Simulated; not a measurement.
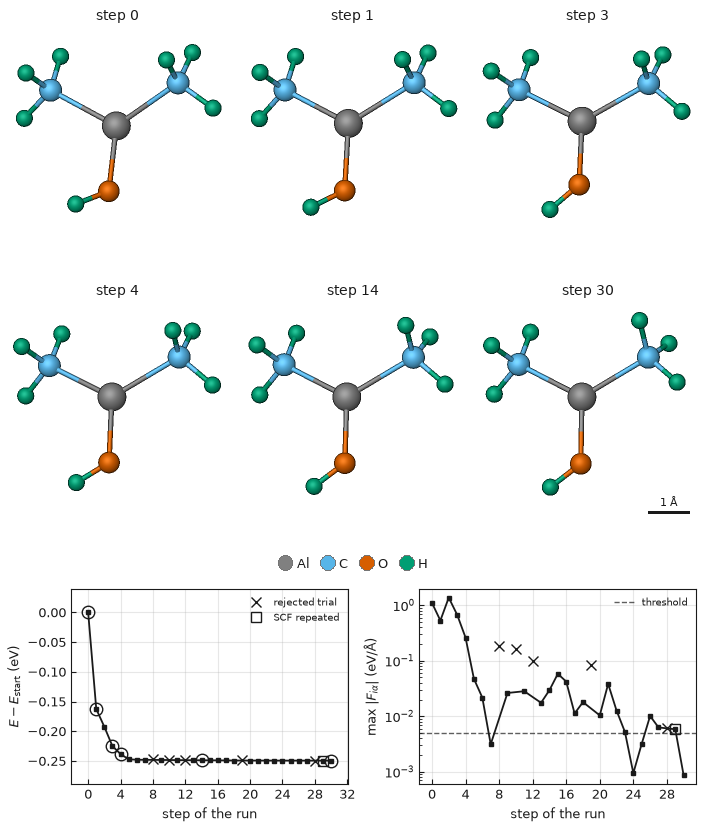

Frames of a relaxation of C$_{2}$H$_{7}$AlO, marked on the history of the run. The picture is a ball-and-stick view, seen at a tilt.



The calculation used an electronic-structure code, RKS PBE0-D4/def2-TZVP. Settings: force threshold 0.005 eV/Å; at most 200 steps.

### Describe the path.

The largest move after the best rigid fit is that of an H atom, 0.54 Å. By element the largest moves are H 0.54 Å, Al 0.31 Å, C 0.10 Å, O 0.10 Å. Near-neighbour distances that change, for instance: Al–O 1.753 → 1.705 Å, Al–C 1.959 → 1.954 Å. Among the angles between lasting bonds that change: C–Al–C 121.0° → 123.9°, C–Al–O 117.3° → 120.2°. Among other motions, groups turn about Al–O by about 40°, Al–C by about 25°. After 24 accepted moves (30 points after the start) the energy has fallen by 0.249 eV. Largest force component: 1.1 eV/Å at the start, 0.00086 eV/Å at the end. The line search rejected the trial steps at points 8, 10, 12, 19, 28 of the run, counted from 0. 1 step only repeated the SCF at the same geometry. The forces were under the threshold at step 7 (counted from 0), but the run went on from there. From step 0 to 1: the Al atom moves most (0.19 Å), energy −0.163 eV. From step 1 to 3: an H atom moves most (0.23 Å), energy −0.062 eV. From step 3 to 4: an H atom moves most (0.14 Å), energy −0.013 eV. From step 4 to 14: H atoms move most (0.18 Å), energy −0.010 eV. From step 14 to 30: H atoms move most (0.19 Å), energy −0.001 eV.

```csv
step,"E − E(0), eV","largest force component, eV/Å",note
0,0.0000,1.1051,
1,-0.1625,0.5313,
2,-0.1924,1.3741,
3,-0.2249,0.6760,
4,-0.2382,0.2628,
5,-0.2471,0.0474,
6,-0.2478,0.0218,
7,-0.2480,0.0031,
8,-0.2472,0.1842,rejected
9,-0.2482,0.0263,
10,-0.2476,0.1664,rejected
11,-0.2484,0.0283,
12,-0.2476,0.1000,rejected
13,-0.2486,0.0175,
14,-0.2487,0.0295,
15,-0.2488,0.0582,
16,-0.2488,0.0423,
17,-0.2490,0.0112,
18,-0.2491,0.0180,
19,-0.2489,0.0841,rejected
21,-0.2492,0.0383,
22,-0.2492,0.0127,
23,-0.2492,0.0052,
24,-0.2493,0.0009,
25,-0.2493,0.0032,
26,-0.2493,0.0101,
27,-0.2493,0.0063,
28,-0.2493,0.0063,rejected
29,-0.2493,0.0058,"same geometry, SCF repeated"
30,-0.2493,0.0009,
```

The PBE0-D4/def2-TZVP relaxation behind this (11 atoms in its input) needed 84 s of wall time on 8 threads of Intel Xeon at 2.5 GHz. Launch command: `dft run in.yaml --threads 8 --pin off --events-out ev --progress --plain --max-ram 19148MiB`. The host was shared with other jobs. The program was a development build.
